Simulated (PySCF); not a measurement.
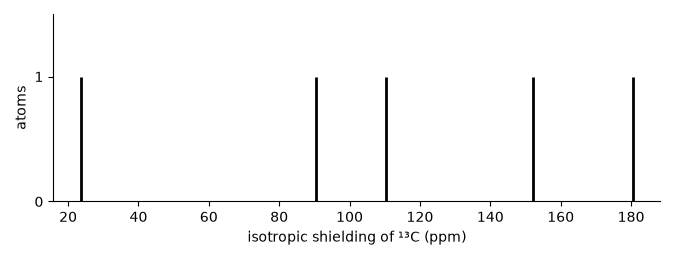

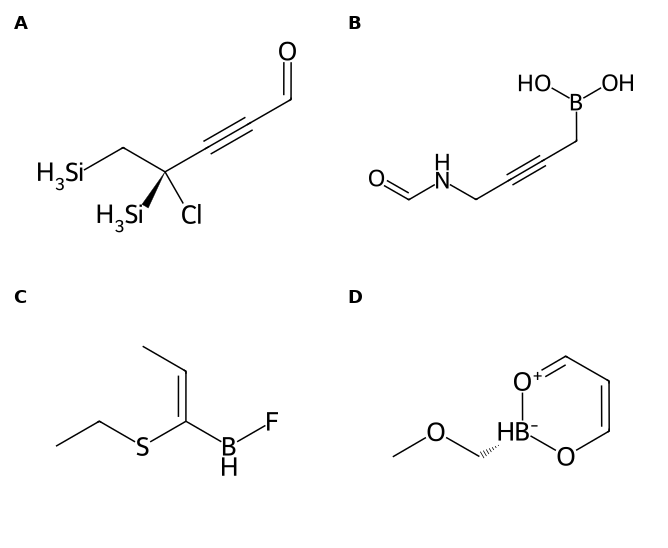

The sticks are computed shieldings of one of the molecules, for one fixed geometry (GFN2-xTB) with near-equal lines merged to their mean. Low shielding means a high chemical shift. Method: GIAO PBE0/pcSseg-1 NMR shielding, non-relativistic, gas phase (PySCF 2.14.0).

> Which molecule gives this pattern?

B, `O=CNCC#CCB(O)O`. Its 5 C atoms give lines at 23.6, 90.3, 110.3, 152.2, 180.5 ppm.

The geometry is semi-empirical. Around B, Si such bond lengths and angles can be off by a tenth of an ångström or more and by several degrees, and values that hang on the shape move with them.

Run times: 4 timed runs behind this (PBE0/pcSseg-1 NMR shielding; inputs of 18 atoms) took 90 s to 2.5 min of wall time each, on one thread of Intel Xeon at 2.5 GHz. The hosts were shared with other jobs.
